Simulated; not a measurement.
U³⁰⁺ (Z = 92, 62 electrons); electrons: [Xe] 4f6 6s2 (high spin). The calculation used the in-house radial solver at this level: scalar-relativistic Kohn-Sham, PBE, spin-polarised, spherical densities, finite nucleus.

Wanted: the radial spin density.

The curve integrates to 6 unpaired electrons, held by 4f (+6). Its largest value, 21.6 electrons/bohr, lies near r = 0.27 bohr. Regions of the opposite sign hold 0.0069 electrons in all, from the polarisation of filled shells.

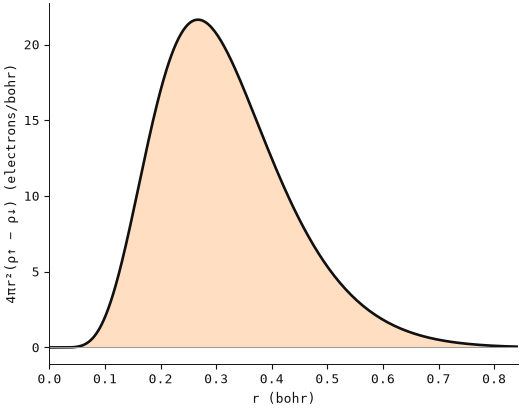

Timing: the run behind this took 0.28 s of wall time on one thread (processor not recorded).
